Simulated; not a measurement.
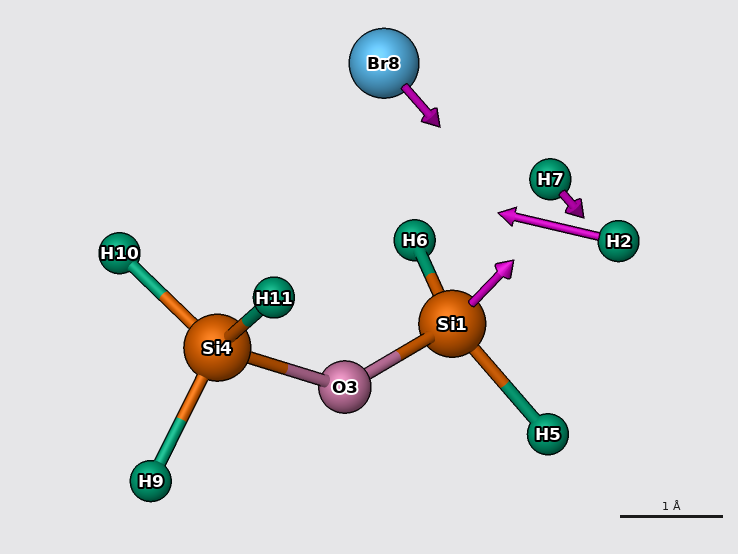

Arrows show the forces on the atoms, 0.8 Å of arrow for 1 eV/Å; forces under a tenth of the largest aren't drawn. Level of theory: PBE0-D4/def2-SVP.

On which atom is the force largest, and how large is it?

On H2: 1.31 eV/Å.

List the force components in the frame of the picture (x right, y up, z towards the viewer), in eV/Å.

```json
{"atom": "Si1", "Fx": "0.53", "Fy": "0.55", "Fz": "0.38"}
{"atom": "H2", "Fx": "−1.28", "Fy": "0.30", "Fz": "0.00"}
{"atom": "O3", "Fx": "0.01", "Fy": "−0.01", "Fz": "0.00"}
{"atom": "Si4", "Fx": "−0.02", "Fy": "0.01", "Fz": "0.01"}
{"atom": "H5", "Fx": "0.00", "Fy": "0.00", "Fz": "0.00"}
{"atom": "H6", "Fx": "0.01", "Fy": "0.00", "Fz": "−0.01"}
{"atom": "H7", "Fx": "0.28", "Fy": "−0.32", "Fz": "−0.16"}
{"atom": "Br8", "Fx": "0.45", "Fy": "−0.52", "Fz": "−0.22"}
{"atom": "H9", "Fx": "0.01", "Fy": "0.00", "Fz": "0.00"}
{"atom": "H10", "Fx": "0.00", "Fy": "0.00", "Fz": "0.00"}
{"atom": "H11", "Fx": "0.00", "Fy": "0.00", "Fz": "0.00"}
```

Cost: the PBE0-D4/def2-SVP run behind this (11 atoms in its input) took 42 s of wall time on 8 threads of AMD EPYC 7B13. The command was `dft run in.yaml --threads 8 --pin off --events-out ev --progress --plain --max-ram 19148MiB`. The host was shared, and the program was a development build.
